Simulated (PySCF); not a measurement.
## NMR shielding calculation, with input and output: C4H13BN2Si

- system: C4H13BN2Si
- method: GIAO PBE0/pcSseg-1 NMR shielding, non-relativistic, gas phase (PySCF 2.14.0)

The geometry comes from this level: GFN2-xTB. It belongs to a series of runs on one base structure; here: constitutional isomer. Figures and captions count atoms from 1; the log counts them from 0 in places.

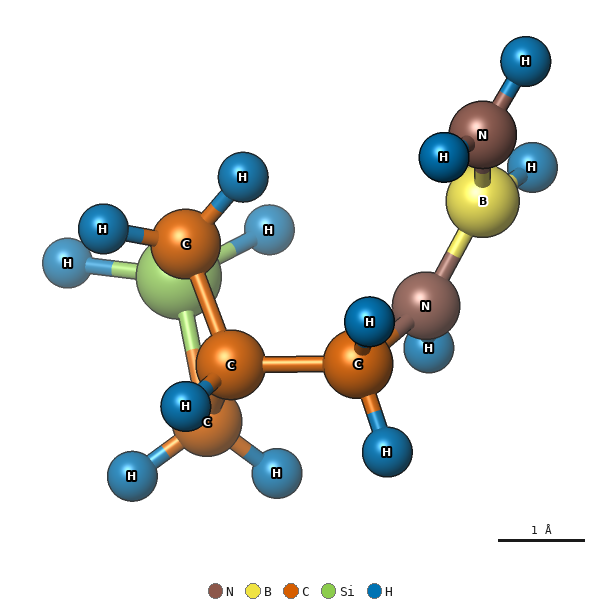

The input geometry (ball-and-stick view, seen at a tilt).

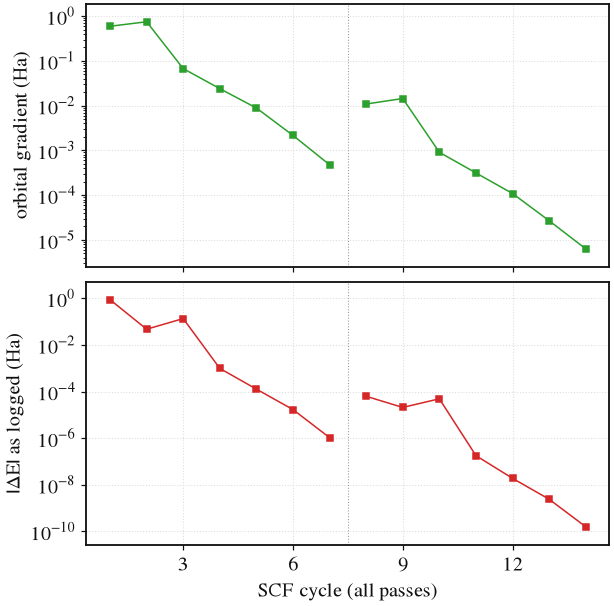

Convergence of the self-consistent field: orbital gradient and size of the energy change against the SCF cycle. The dotted line marks the change from a coarse to the final integration grid. The first 7 cycles use a coarse grid, the final grid takes over at cycle 8, and the field converges after 14 cycles in all.

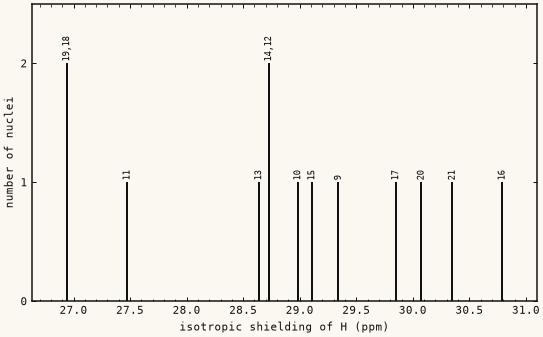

Isotropic shieldings of the hydrogen nuclei in this fixed geometry, labelled by atom number; shielding grows to the right, so chemical shift grows to the left. The least shielded is H19 (26.9 ppm), the most shielded H16 (30.8 ppm).

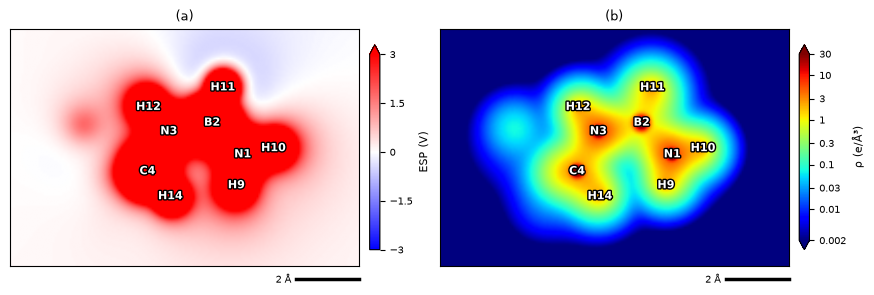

(a) electrostatic potential; (b) total electron density on the plane of atoms B2, N3 and H12. Atoms in the plane: N, B, C and H. B–N (1.40 Å): ρ at the midpoint is about 1.9 e/Å³. C–N (1.44 Å): ρ is about 1.9 e/Å³ halfway. N–H (1.00 Å): ρ is about 2.9 e/Å³ halfway, with its minimum of 2.3 e/Å³ about 0.8 Å from N.

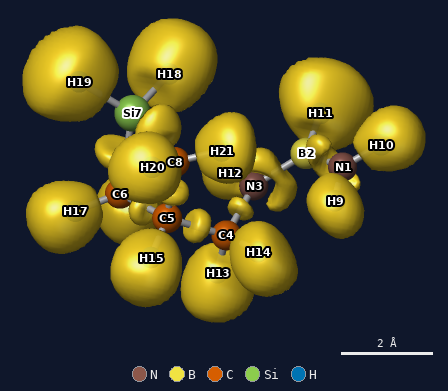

Isosurface of the electron localisation function at 0.85 (yellow), seen face on. Only the valence region is drawn (cores and ρ < 0.01 e/Å³ removed).

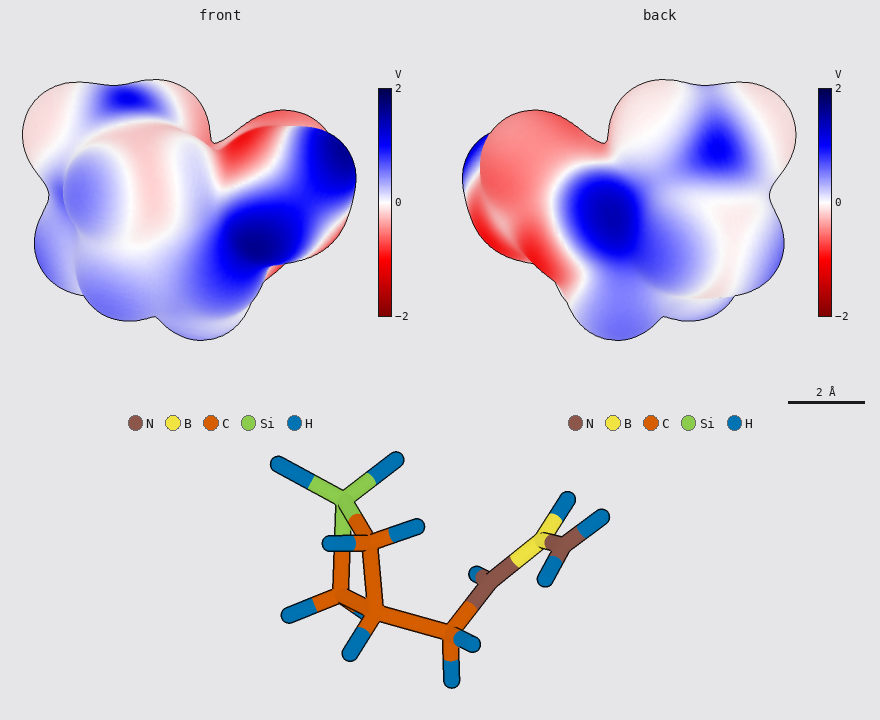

The molecular electrostatic potential painted on the density surface at 0.002 e/bohr³, seen at a tilt and from behind; red is negative and blue positive. The bare structure is drawn below in the same view. A positive charge is drawn to the negative regions and a negative charge to the positive ones.

The input that produced these results follows, with the program's output.

## Input file
```
{"job": {"kind": "nmr", "xc": "PBE0", "basis": "pcSseg-1"}, "charge": 0, "multiplicity": 1}
N      2.735393     0.800884    -0.657905
B      2.043197    -0.409035    -0.812670
N      1.080127    -0.855998     0.104600
C      0.589904    -0.215505     1.298985
C     -0.852594     0.286332     1.164358
C     -1.837019    -0.851683     0.813635
Si    -1.969002    -0.222529    -0.986289
C     -1.034956     1.175049    -0.085604
H      2.612353     1.428594     0.116648
H      3.449727     1.101798    -1.294188
H      2.282270    -1.080507    -1.746338
H      0.613689    -1.729141    -0.078630
H      0.641603    -0.915894     2.146208
H      1.238187     0.632030     1.534116
H     -1.117981     0.799456     2.093810
H     -1.441777    -1.847885     1.002913
H     -2.763474    -0.763999     1.379046
H     -1.226072    -0.971569    -1.997121
H     -3.322944     0.089648    -1.455676
H     -1.635942     2.057493     0.127649
H     -0.093609     1.509407    -0.513314
```

The first line tells a small driver script what to run in PySCF; the rest is the geometry in Å.

Launched with:
```bash
OMP_NUM_THREADS=1 python <driver script> task.json out
```

## What the program printed
```
coarse grid: 17240 points
cycle   1  E = -583.4965271365  dE =  8.768e-01  |g| = 5.932e-01  |ddm| = 3.965e+00
cycle   2  E = -583.4491674937  dE =  4.736e-02  |g| = 7.475e-01  |ddm| = 1.211e+00
cycle   3  E = -583.5845397127  dE = -1.354e-01  |g| = 6.717e-02  |ddm| = 7.442e-01
cycle   4  E = -583.5855270418  dE = -9.873e-04  |g| = 2.397e-02  |ddm| = 8.824e-02
cycle   5  E = -583.5856545709  dE = -1.275e-04  |g| = 8.858e-03  |ddm| = 2.704e-02
cycle   6  E = -583.5856714864  dE = -1.692e-05  |g| = 2.163e-03  |ddm| = 7.460e-03
cycle   7  E = -583.5856725442  dE = -1.058e-06  |g| = 4.771e-04  |ddm| = 2.141e-03
final grid: 159792 points
cycle   8  E = -583.6280732055  dE = -6.294e-05  |g| = 1.087e-02  |ddm| = 4.093e-02
cycle   9  E = -583.6280523602  dE =  2.085e-05  |g| = 1.442e-02  |ddm| = 2.159e-02
cycle  10  E = -583.6281013773  dE = -4.902e-05  |g| = 9.091e-04  |ddm| = 1.277e-02
cycle  11  E = -583.6281015564  dE = -1.791e-07  |g| = 3.141e-04  |ddm| = 1.120e-03
cycle  12  E = -583.6281015754  dE = -1.899e-08  |g| = 1.090e-04  |ddm| = 2.701e-04
cycle  13  E = -583.6281015778  dE = -2.412e-09  |g| = 2.690e-05  |ddm| = 9.275e-05
cycle  14  E = -583.6281015779  dE = -1.594e-10  |g| = 6.335e-06  |ddm| = 2.720e-05
converged SCF energy = -583.6281015779

GIAO shielding tensors (ppm)
atom      isotropic    diamagn.    paramagn.     s11        s22        s33       span
  0 N      199.328     317.735    -118.408    138.919    223.546    235.518     96.598
  1 B       77.597     196.247    -118.650     43.126     74.761    114.904     71.779
  2 N      186.228     323.224    -136.996    123.491    213.024    222.170     98.678
  3 C      135.460     244.029    -108.569    118.136    132.303    155.941     37.805
  4 C      147.535     252.137    -104.601    142.899    145.737    153.970     11.071
  5 C      173.061     254.629     -81.568    147.543    172.796    198.844     51.301
  6 Si     386.880     879.719    -492.838    347.691    388.617    424.332     76.642
  7 C      173.539     252.470     -78.931    150.476    172.718    197.423     46.948
  8 H       29.342      33.178      -3.836     22.954     29.138     35.933     12.979
  9 H       28.983      29.183      -0.200     23.600     25.073     38.277     14.677
 10 H       27.474      30.617      -3.143     25.141     27.515     29.766      4.625
 11 H       28.725      34.384      -5.659     21.966     29.040     35.170     13.203
 12 H       28.638      30.239      -1.602     23.032     27.502     35.379     12.347
 13 H       28.725      32.882      -4.157     23.734     29.458     32.981      9.247
 14 H       29.107      33.640      -4.532     25.501     27.173     34.647      9.146
 15 H       30.790      32.227      -1.437     26.457     29.121     36.792     10.335
 16 H       29.849      31.112      -1.263     26.553     26.912     36.082      9.529
 17 H       26.962      29.971      -3.009     23.618     26.437     30.830      7.211
 18 H       26.917      29.436      -2.518     23.705     24.360     32.687      8.982
 19 H       30.074      31.675      -1.601     26.842     27.190     36.191      9.349
 20 H       30.349      33.340      -2.990     25.108     30.216     35.723     10.615
```

## Results in brief

```csv
quantity,value
outcome,converged
total energy,−583.628102 hartree
HOMO,−6.52 eV
LUMO,0.53 eV
dipole moment,1.33 D
"isotropic shielding, N",186.2 to 199.3 ppm
"isotropic shielding, B",77.6 ppm
"isotropic shielding, C",135.5 to 173.5 ppm
"isotropic shielding, Si",386.9 ppm
"isotropic shielding, H",26.9 to 30.8 ppm
hardware,"1 CPU thread, shared host"
wall time,91 s
peak memory,0.95 GiB
```

Hardware: one thread of Arm Neoverse N1. The machine was shared with other jobs.
